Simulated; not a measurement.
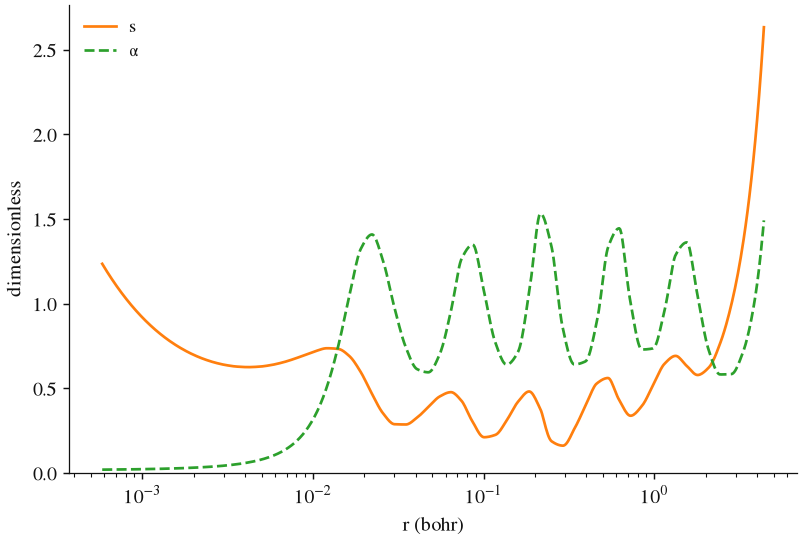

The neutral radon atom in the configuration [Xe] 4f14 5d10 6s2 6p6. Level of theory: scalar-relativistic Kohn-Sham, exchange-only r2SCAN, spin-polarised, spherical densities, finite nucleus. Computed with the in-house radial solver.

The plot shows the reduced density gradient s and the kinetic indicator α = (τ − τW)/τunif, the ingredients of GGAs and meta-GGAs.

Read the plot.

Answer. s starts near 1.24 at the inner end, has maxima between the shells at r = 0.012 bohr (0.74), 0.064 bohr (0.48), 0.19 bohr (0.48), 0.53 bohr (0.56) and 1.3 bohr (0.69), and grows in the tail, to 2.6 at 4.4 bohr. α peaks at r = 0.022 bohr (1.4), 0.086 bohr (1.3), 0.21 bohr (1.5), 0.62 bohr (1.4) and 1.5 bohr (1.4), where shells overlap, and is small where one s orbital dominates. In the tail α rises again, to 1.5 at the end, as it does where the highest occupied level has l > 0.

Timing: the run behind this took 0.22 s (wall time) on one thread of AMD EPYC 7R43. The host was shared with other jobs.
